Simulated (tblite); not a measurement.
Si3H6O4: geometry relaxation

The run: geometry relaxation of Si3H6O4, SMILES O[SiH]1O[SiH2]O[SiH2]O1. Method and program: GFN2-xTB geometry optimisation, gas phase (tblite 0.8.0).

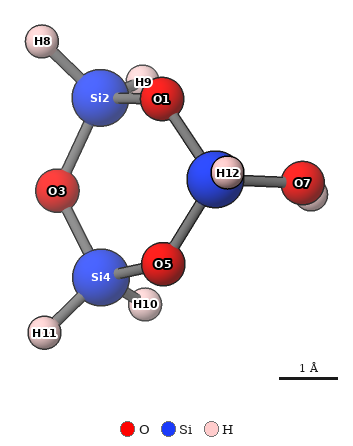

Fig. 1: The starting structure (ball-and-stick view, seen at a tilt; atoms are numbered from 1 in the order of the input). Bond lengths as drawn: H–O 0.96 Å, H–Si 1.40 to 1.43 Å and O–Si 1.74 to 1.80 Å.

### Input
```
{"job": {"kind": "relax", "xc": "GFN2-xTB", "basis": "xTB"}, "charge": 0, "multiplicity": 1}
O     -2.347123     0.814230     1.490496
Si    -2.772177     1.691809    -0.007465
O     -2.168208     0.755031    -1.415649
Si    -0.712613    -0.206705    -1.439777
O     -0.447067    -0.935247     0.184747
Si    -0.882223    -0.152273     1.710093
O      0.433488     0.868729     2.229446
H     -4.194806     1.830870    -0.098461
H     -2.165800     2.964778    -0.019606
H      0.408225     0.604800    -1.768400
H     -0.843564    -1.271000    -2.382104
H     -1.145009    -1.132379     2.672639
H      0.892999     1.533410     1.717183
```

The first line tells a small driver script what to run in tblite; the rest is the geometry in Å.

Launched with:
```bash
OMP_NUM_THREADS=1 python <driver script> task.json out
```

### Output
```
step      E/eV     max force
  0    -675.64911    3.767
  1    -676.49450    2.520
  2    -677.20616    1.582
  3    -677.33445    1.176
  4    -677.48592    0.969
  5    -677.50957    0.483
  6    -677.55779    0.638
  7    -677.59434    0.906
  8    -677.63399    0.807
  9    -677.65571    0.385
 10    -677.66690    0.358
 11    -677.67614    0.351
 12    -677.68701    0.317
 13    -677.69399    0.194
 14    -677.69797    0.148
 15    -677.70071    0.141
 16    -677.70360    0.170
 17    -677.70723    0.189
 18    -677.71138    0.164
 19    -677.71517    0.156
 20    -677.71830    0.153
 21    -677.72199    0.191
 22    -677.72812    0.233
 23    -677.73696    0.313
 24    -677.74577    0.275
 25    -677.75235    0.160
 26    -677.75613    0.218
 27    -677.75921    0.221
 28    -677.76385    0.186
 29    -677.76923    0.169
 30    -677.77356    0.126
 31    -677.77664    0.173
 32    -677.77904    0.154
 33    -677.78115    0.175
 34    -677.78308    0.120
 35    -677.78662    0.087
 36    -677.78777    0.078
 37    -677.78866    0.066
 38    -677.78917    0.067
 39    -677.79017    0.077
 40    -677.79165    0.118
 41    -677.79295    0.089
 42    -677.79341    0.034
 43    -677.79353    0.021
 44    -677.79359    0.021
 45    -677.79370    0.033
 46    -677.79388    0.040
 47    -677.79413    0.042
 48    -677.79446    0.049
 49    -677.79484    0.050
 50    -677.79528    0.055
 51    -677.79580    0.053
 52    -677.79629    0.077
 53    -677.79677    0.057
 54    -677.79737    0.076
 55    -677.79809    0.088
 56    -677.79868    0.055
 57    -677.79900    0.043
 58    -677.79916    0.032
 59    -677.79928    0.032
 60    -677.79940    0.025
 61    -677.79953    0.025
 62    -677.79963    0.019
 63    -677.79967    0.013
 64    -677.79968    0.004
```

### Trajectory as extended XYZ (Å, eV, eV/Å), 17 of the 33 frames kept, from step=0 to step=64
```
13
Properties=species:S:1:pos:R:3:forces:R:3 step=0 energy=-675.64911
O    -2.3471    0.8142    1.4905    1.6310   0.0560  -2.4310
Si   -2.7722    1.6918   -0.0075    1.3610  -3.4950   0.3540
O    -2.1682    0.7550   -1.4156    1.3070   0.0270   2.3620
Si   -0.7126   -0.2067   -1.4398   -2.0140   0.0620   2.8210
O    -0.4471   -0.9352    0.1847   -1.2300   2.6900  -0.2250
Si   -0.8822   -0.1523    1.7101    0.8150   2.4870  -2.7030
O     0.4335    0.8687    2.2294   -1.9790  -1.6140  -0.5440
H    -4.1948    1.8309   -0.0985   -0.3840  -0.4150  -0.0150
H    -2.1658    2.9648   -0.0196    0.7520   0.8410   0.0090
H     0.4082    0.6048   -1.7684    0.5630   0.6280   0.0440
H    -0.8436   -1.2710   -2.3821   -0.3660  -0.4690  -0.1090
H    -1.1450   -1.1324    2.6726   -0.1300  -0.5420   0.5730
H     0.8930    1.5334    1.7172   -0.3250  -0.2560  -0.1350
13
Properties=species:S:1:pos:R:3:forces:R:3 step=4 energy=-677.48592
O    -2.2123    0.8030    1.3387   -0.6910   0.6570  -0.1710
Si   -2.7178    1.5983   -0.0042    0.4730  -0.1130   0.1570
O    -2.0903    0.7494   -1.2507    0.0020   0.0160  -0.2060
Si   -0.7592   -0.2036   -1.3438   -0.0360   0.2980   0.2100
O    -0.5261   -0.7505    0.1698    0.2870  -0.2440  -0.3020
Si   -0.8888   -0.0814    1.6113    0.3210  -0.0020  -0.0810
O     0.3361    0.8029    2.1739    0.1230   0.0220   0.1430
H    -4.1544    1.7570   -0.0928   -0.0560  -0.4980   0.0450
H    -2.1329    2.9369   -0.0173    0.2220   0.0030   0.0240
H     0.3853    0.6176   -1.7328    0.0200   0.1860   0.1170
H    -0.8901   -1.2635   -2.3232   -0.3740  -0.1570   0.2450
H    -1.1357   -1.0821    2.6168   -0.0780  -0.0020  -0.1370
H     0.8423    1.4820    1.7274   -0.2130  -0.1640  -0.0420
13
Properties=species:S:1:pos:R:3:forces:R:3 step=8 energy=-677.63399
O    -2.2356    0.8639    1.3404    0.6580  -0.3900   0.2580
Si   -2.6736    1.6148   -0.0183   -0.3550   0.0310  -0.0900
O    -2.0842    0.7601   -1.2703   -0.0650   0.1760  -0.1760
Si   -0.7546   -0.1624   -1.3380    0.0480  -0.2590  -0.1200
O    -0.4808   -0.7561    0.1471   -0.0240   0.2100   0.2480
Si   -0.8889   -0.0607    1.5674   -0.2420   0.1200   0.0820
O     0.3324    0.7832    2.2003   -0.1170  -0.0510  -0.0810
H    -4.1229    1.6137   -0.0818    0.0380  -0.1870  -0.0400
H    -2.0696    2.9302   -0.0153    0.1700   0.2420  -0.0720
H     0.3819    0.6657   -1.6945    0.1430   0.1950  -0.0510
H    -0.9910   -1.2790   -2.2297   -0.1660  -0.0370   0.0880
H    -1.1542   -1.0608    2.5565   -0.1790  -0.1710  -0.0090
H     0.7973    1.4534    1.7093    0.0920   0.1220  -0.0380
13
Properties=species:S:1:pos:R:3:forces:R:3 step=12 energy=-677.68701
O    -2.1924    0.8773    1.3411   -0.1910   0.2070  -0.1460
Si   -2.6698    1.6236   -0.0241    0.1540  -0.0010  -0.0120
O    -2.0766    0.7898   -1.2951    0.1430   0.0420   0.0810
Si   -0.7464   -0.1583   -1.3410   -0.0480   0.1460   0.0190
O    -0.4644   -0.7224    0.1548    0.0170   0.0170  -0.1400
Si   -0.8941   -0.0599    1.5761    0.1460  -0.1170   0.1240
O     0.3278    0.7802    2.1994    0.1510   0.0910   0.0900
H    -4.1126    1.5134   -0.0820    0.0190  -0.0300  -0.0060
H    -2.0262    2.9453   -0.0259   -0.1600  -0.1250  -0.0390
H     0.3891    0.7080   -1.6842   -0.1120  -0.1220  -0.0590
H    -1.0685   -1.2985   -2.1747   -0.0260   0.0210   0.0350
H    -1.1966   -1.0849    2.5274   -0.1280  -0.1610   0.0340
H     0.7869    1.4525    1.7014    0.0360   0.0320   0.0180
13
Properties=species:S:1:pos:R:3:forces:R:3 step=16 energy=-677.70360
O    -2.1791    0.8915    1.3350    0.1140  -0.0700   0.1050
Si   -2.6620    1.6248   -0.0279   -0.0540  -0.0340   0.0580
O    -2.0570    0.8123   -1.2986   -0.0200   0.0520  -0.0690
Si   -0.7491   -0.1486   -1.3426    0.0230  -0.0780   0.0400
O    -0.4581   -0.7040    0.1536    0.0310   0.0030   0.0970
Si   -0.8834   -0.0664    1.5934   -0.0160   0.0610  -0.0200
O     0.3423    0.7869    2.2112   -0.0370  -0.0670   0.0210
H    -4.1028    1.4793   -0.0851    0.0170  -0.0050  -0.0140
H    -2.0386    2.9420   -0.0382   -0.0810   0.0970  -0.0260
H     0.3800    0.7040   -1.6974    0.0480  -0.0370  -0.1110
H    -1.0962   -1.2987   -2.1524   -0.0120   0.0150   0.0080
H    -1.2324   -1.1168    2.5196   -0.0020   0.0940  -0.1330
H     0.7923    1.4599    1.7025   -0.0130  -0.0320   0.0450
13
Properties=species:S:1:pos:R:3:forces:R:3 step=20 energy=-677.71830
O    -2.1505    0.9077    1.3499   -0.0630   0.1210  -0.0680
Si   -2.6546    1.6176   -0.0191   -0.0090   0.0930  -0.0190
O    -2.0305    0.8518   -1.3099    0.0430  -0.0670   0.1250
Si   -0.7485   -0.1470   -1.3312    0.0440   0.0190  -0.0710
O    -0.4350   -0.6857    0.1656    0.0480   0.0270  -0.0780
Si   -0.8680   -0.0569    1.6028   -0.0050  -0.0370  -0.0170
O     0.3577    0.7771    2.2402    0.0010  -0.0230   0.0080
H    -4.0846    1.4314   -0.0907   -0.1080  -0.0370   0.0250
H    -2.0873    2.9597   -0.0589   -0.0540   0.0730   0.0470
H     0.3785    0.6786   -1.7483    0.0750  -0.0440  -0.0480
H    -1.1358   -1.2945   -2.1178   -0.0330  -0.0990  -0.0320
H    -1.2764   -1.1276    2.4693    0.0250  -0.0150   0.0420
H     0.7911    1.4538    1.7213    0.0360  -0.0120   0.0860
13
Properties=species:S:1:pos:R:3:forces:R:3 step=24 energy=-677.74577
O    -2.1071    0.9686    1.3576    0.0790   0.0320   0.0140
Si   -2.6664    1.6412   -0.0065   -0.1730  -0.0040  -0.1740
O    -1.9687    0.8904   -1.2716    0.0090   0.0320  -0.0060
Si   -0.7262   -0.1559   -1.3442   -0.0790  -0.0540  -0.1620
O    -0.3781   -0.6398    0.1648    0.0590   0.0270  -0.1090
Si   -0.8525   -0.0458    1.6045   -0.1010   0.1580  -0.2010
O     0.3763    0.7398    2.2931   -0.0360  -0.0510   0.0640
H    -4.0992    1.3635   -0.0902    0.2090  -0.0020   0.0530
H    -2.2229    3.0334   -0.0728   -0.0260  -0.0840   0.0680
H     0.4141    0.5938   -1.8769   -0.0690  -0.0880   0.0840
H    -1.1954   -1.3219   -2.0873    0.0480   0.1180   0.1360
H    -1.3301   -1.1377    2.3969    0.0100  -0.1130   0.1690
H     0.8123    1.4364    1.8058    0.0710   0.0280   0.0640
13
Properties=species:S:1:pos:R:3:forces:R:3 step=28 energy=-677.76385
O    -2.0667    1.0301    1.3520   -0.0200   0.0350  -0.0910
Si   -2.6742    1.6523   -0.0204    0.1420  -0.0190   0.0390
O    -1.9283    0.9320   -1.2692   -0.0460   0.0530  -0.1720
Si   -0.7252   -0.1552   -1.3626   -0.0190   0.0750   0.0740
O    -0.3279   -0.5941    0.1468   -0.0400   0.0430   0.0140
Si   -0.8535   -0.0275    1.5810    0.0510  -0.1260   0.1090
O     0.3748    0.7063    2.3311   -0.0400   0.0060  -0.0380
H    -4.0699    1.2743   -0.0801   -0.0950  -0.0130   0.0040
H    -2.2926    3.0588   -0.0726   -0.0360  -0.0280   0.0200
H     0.4204    0.5429   -1.9320   -0.0040  -0.0260  -0.0080
H    -1.2598   -1.3282   -2.0204   -0.0250  -0.0780  -0.0540
H    -1.3638   -1.1423    2.3487    0.0920   0.1200  -0.0270
H     0.8229    1.4167    1.8709    0.0390  -0.0440   0.1300
13
Properties=species:S:1:pos:R:3:forces:R:3 step=32 energy=-677.77904
O    -1.9931    1.1119    1.3310    0.0000  -0.0970  -0.0450
Si   -2.6683    1.6551   -0.0382   -0.0740   0.0280  -0.0710
O    -1.8746    1.0169   -1.3090   -0.0280  -0.0330   0.0420
Si   -0.7373   -0.1450   -1.3776    0.0000  -0.0190  -0.0780
O    -0.2683   -0.5136    0.1302   -0.0930  -0.0080  -0.0370
Si   -0.8391   -0.0117    1.5681    0.0450   0.0960  -0.0010
O     0.3709    0.6551    2.3945    0.0690  -0.0220   0.1350
H    -4.0394    1.1644   -0.0673    0.0470  -0.0010  -0.0250
H    -2.4399    3.0920   -0.0725    0.0290  -0.0270  -0.0250
H     0.4236    0.4347   -2.0388   -0.0450   0.0200   0.0150
H    -1.3431   -1.3424   -1.9426   -0.0090   0.0490   0.0100
H    -1.3978   -1.1331    2.2808    0.0350   0.0280   0.0230
H     0.8624    1.3817    2.0146    0.0210  -0.0150   0.0570
13
Properties=species:S:1:pos:R:3:forces:R:3 step=36 energy=-677.78777
O    -2.0054    1.0905    1.3141   -0.0180   0.0290  -0.0210
Si   -2.6766    1.6554   -0.0520    0.0060  -0.0140   0.0480
O    -1.8971    1.0038   -1.3237    0.0000  -0.0250   0.0030
Si   -0.7452   -0.1454   -1.3900   -0.0110  -0.0150   0.0250
O    -0.2950   -0.5217    0.1225    0.0070   0.0140   0.0110
Si   -0.8300   -0.0028    1.5690    0.0060  -0.0530   0.0420
O     0.3776    0.6541    2.4121   -0.0170   0.0030  -0.0550
H    -4.0521    1.1840   -0.0705    0.0120  -0.0080  -0.0360
H    -2.4234    3.0891   -0.0681    0.0240  -0.0300  -0.0490
H     0.4229    0.4454   -2.0264   -0.0380   0.0380  -0.0120
H    -1.3319   -1.3457   -1.9647   -0.0220   0.0350  -0.0070
H    -1.3658   -1.1195    2.3114    0.0350   0.0520  -0.0210
H     0.8781    1.3790    2.0395    0.0160  -0.0260   0.0720
13
Properties=species:S:1:pos:R:3:forces:R:3 step=40 energy=-677.79165
O    -1.9919    1.1047    1.3039    0.0300  -0.0150   0.0820
Si   -2.6775    1.6512   -0.0584    0.0170   0.0280  -0.0510
O    -1.8964    1.0136   -1.3371   -0.0220  -0.0160   0.0460
Si   -0.7547   -0.1437   -1.3933    0.0470   0.0380  -0.0140
O    -0.2881   -0.5031    0.1182    0.0390  -0.0240  -0.0180
Si   -0.8229    0.0040    1.5668   -0.0300   0.0840  -0.0780
O     0.3774    0.6381    2.4300    0.0320  -0.0030   0.0420
H    -4.0408    1.1503   -0.0817   -0.0280   0.0030  -0.0150
H    -2.4333    3.0855   -0.0857   -0.0010  -0.0140  -0.0370
H     0.4076    0.4446   -2.0452   -0.0490   0.0000  -0.0020
H    -1.3644   -1.3392   -1.9490   -0.0100  -0.0140  -0.0190
H    -1.3582   -1.1062    2.3046   -0.0430  -0.0820   0.0540
H     0.8993    1.3663    2.0999    0.0180   0.0150   0.0110
13
Properties=species:S:1:pos:R:3:forces:R:3 step=44 energy=-677.79359
O    -1.9891    1.1115    1.3096    0.0080   0.0140  -0.0080
Si   -2.6788    1.6514   -0.0571    0.0030  -0.0060   0.0090
O    -1.8958    1.0100   -1.3293   -0.0090  -0.0080  -0.0110
Si   -0.7527   -0.1444   -1.3936   -0.0080  -0.0050   0.0010
O    -0.2794   -0.5006    0.1172    0.0080   0.0160   0.0010
Si   -0.8204    0.0094    1.5648    0.0040  -0.0180   0.0110
O     0.3814    0.6311    2.4379   -0.0040  -0.0050   0.0060
H    -4.0413    1.1451   -0.0913   -0.0050   0.0110   0.0140
H    -2.4415    3.0854   -0.1027    0.0050  -0.0010  -0.0100
H     0.3970    0.4449   -2.0614   -0.0030   0.0130  -0.0040
H    -1.3741   -1.3346   -1.9506    0.0130  -0.0120   0.0000
H    -1.3593   -1.1062    2.3031    0.0000   0.0080  -0.0120
H     0.9101    1.3631    2.1265   -0.0100  -0.0070   0.0020
13
Properties=species:S:1:pos:R:3:forces:R:3 step=48 energy=-677.79446
O    -1.9879    1.1106    1.3108   -0.0110  -0.0020  -0.0310
Si   -2.6794    1.6492   -0.0560   -0.0170   0.0160  -0.0010
O    -1.9135    0.9908   -1.3306   -0.0230  -0.0180   0.0120
Si   -0.7542   -0.1475   -1.3952    0.0010   0.0060  -0.0020
O    -0.2783   -0.4983    0.1165   -0.0060  -0.0070  -0.0010
Si   -0.8208    0.0056    1.5657    0.0220   0.0250   0.0150
O     0.3795    0.6292    2.4404   -0.0010   0.0000  -0.0120
H    -4.0533    1.1686   -0.0844    0.0430   0.0070   0.0220
H    -2.4228    3.0808   -0.1136    0.0000  -0.0170  -0.0030
H     0.3891    0.4653   -2.0542   -0.0030  -0.0010  -0.0080
H    -1.3553   -1.3435   -1.9648    0.0190   0.0100   0.0240
H    -1.3533   -1.1065    2.3125   -0.0150  -0.0060  -0.0260
H     0.9063    1.3617    2.1260   -0.0100  -0.0130   0.0110
13
Properties=species:S:1:pos:R:3:forces:R:3 step=52 energy=-677.79629
O    -1.9530    1.1481    1.3021   -0.0010  -0.0230   0.0160
Si   -2.6792    1.6512   -0.0590    0.0170   0.0040  -0.0230
O    -1.9285    0.9784   -1.3343   -0.0190  -0.0280  -0.0130
Si   -0.7575   -0.1469   -1.4008    0.0170   0.0140   0.0060
O    -0.2448   -0.4586    0.1086   -0.0220  -0.0150   0.0030
Si   -0.8111    0.0168    1.5587   -0.0300  -0.0100  -0.0250
O     0.3763    0.5981    2.4757   -0.0030  -0.0050  -0.0070
H    -4.0439    1.1540   -0.0587   -0.0250  -0.0150   0.0260
H    -2.4419    3.0813   -0.1479    0.0120   0.0410   0.0040
H     0.3661    0.4679   -2.0910   -0.0040  -0.0110  -0.0040
H    -1.3577   -1.3592   -1.9369    0.0250   0.0130   0.0250
H    -1.3718   -1.1027    2.2735   -0.0250  -0.0160  -0.0260
H     0.9031    1.3376    2.1833    0.0570   0.0490   0.0180
13
Properties=species:S:1:pos:R:3:forces:R:3 step=56 energy=-677.79868
O    -1.9385    1.1617    1.2969   -0.0270   0.0290  -0.0200
Si   -2.6782    1.6552   -0.0627   -0.0080  -0.0120   0.0110
O    -1.9734    0.9293   -1.3357    0.0060   0.0230   0.0150
Si   -0.7548   -0.1453   -1.4022   -0.0340   0.0060   0.0080
O    -0.2310   -0.4423    0.1049    0.0120  -0.0060   0.0060
Si   -0.8101    0.0190    1.5537   -0.0050  -0.0210   0.0180
O     0.3733    0.5832    2.4882    0.0110   0.0370  -0.0390
H    -4.0515    1.1790   -0.0169    0.0100   0.0110   0.0040
H    -2.4190    3.0835   -0.1803    0.0090  -0.0410   0.0060
H     0.3442    0.4976   -2.1029    0.0240   0.0160  -0.0020
H    -1.3160   -1.3771   -1.9263   -0.0060  -0.0410  -0.0180
H    -1.3899   -1.1084    2.2440    0.0000   0.0150  -0.0270
H     0.9011    1.3305    2.2125    0.0090  -0.0160   0.0380
13
Properties=species:S:1:pos:R:3:forces:R:3 step=60 energy=-677.79940
O    -1.9340    1.1698    1.2930    0.0040  -0.0060   0.0220
Si   -2.6805    1.6544   -0.0643    0.0000  -0.0090  -0.0010
O    -1.9872    0.9173   -1.3365    0.0170   0.0010  -0.0040
Si   -0.7585   -0.1454   -1.4042    0.0050  -0.0120  -0.0140
O    -0.2254   -0.4349    0.1020   -0.0110   0.0030  -0.0090
Si   -0.8091    0.0228    1.5503    0.0070   0.0100  -0.0130
O     0.3718    0.5778    2.4917   -0.0010  -0.0060   0.0160
H    -4.0540    1.1853   -0.0068   -0.0220  -0.0020   0.0030
H    -2.4127    3.0780   -0.1928    0.0060   0.0060   0.0020
H     0.3355    0.5075   -2.1087   -0.0150  -0.0080   0.0190
H    -1.3078   -1.3862   -1.9260    0.0060   0.0030   0.0010
H    -1.3911   -1.1058    2.2351   -0.0100   0.0040  -0.0170
H     0.9092    1.3255    2.2405    0.0130   0.0170  -0.0040
13
Properties=species:S:1:pos:R:3:forces:R:3 step=64 energy=-677.79968
O    -1.9330    1.1724    1.2951   -0.0010   0.0020  -0.0020
Si   -2.6811    1.6531   -0.0632    0.0010   0.0000   0.0000
O    -1.9867    0.9163   -1.3354   -0.0030  -0.0030   0.0010
Si   -0.7588   -0.1472   -1.4055   -0.0030   0.0010   0.0010
O    -0.2243   -0.4327    0.1005    0.0030   0.0020   0.0010
Si   -0.8075    0.0255    1.5484    0.0000  -0.0030   0.0030
O     0.3724    0.5775    2.4933    0.0010   0.0000   0.0010
H    -4.0562    1.1861   -0.0016    0.0010   0.0000  -0.0030
H    -2.4116    3.0766   -0.1945    0.0010  -0.0010   0.0020
H     0.3336    0.5078   -2.1086    0.0000  -0.0020   0.0020
H    -1.3044   -1.3905   -1.9241   -0.0010   0.0020  -0.0040
H    -1.3970   -1.1048    2.2239    0.0000   0.0010  -0.0020
H     0.9107    1.3260    2.2447    0.0010   0.0020   0.0000
```

### Results in brief

```json
{"quantity": "outcome", "value": "converged"}
{"quantity": "total energy", "value": "−677.7997 eV"}
{"quantity": "hardware", "value": "1 CPU thread, shared host"}
{"quantity": "wall time", "value": "1.9 s"}
{"quantity": "peak memory", "value": "0.18 GiB"}
```

Hardware used: one thread of Arm Neoverse V1. The machine was shared with other jobs.
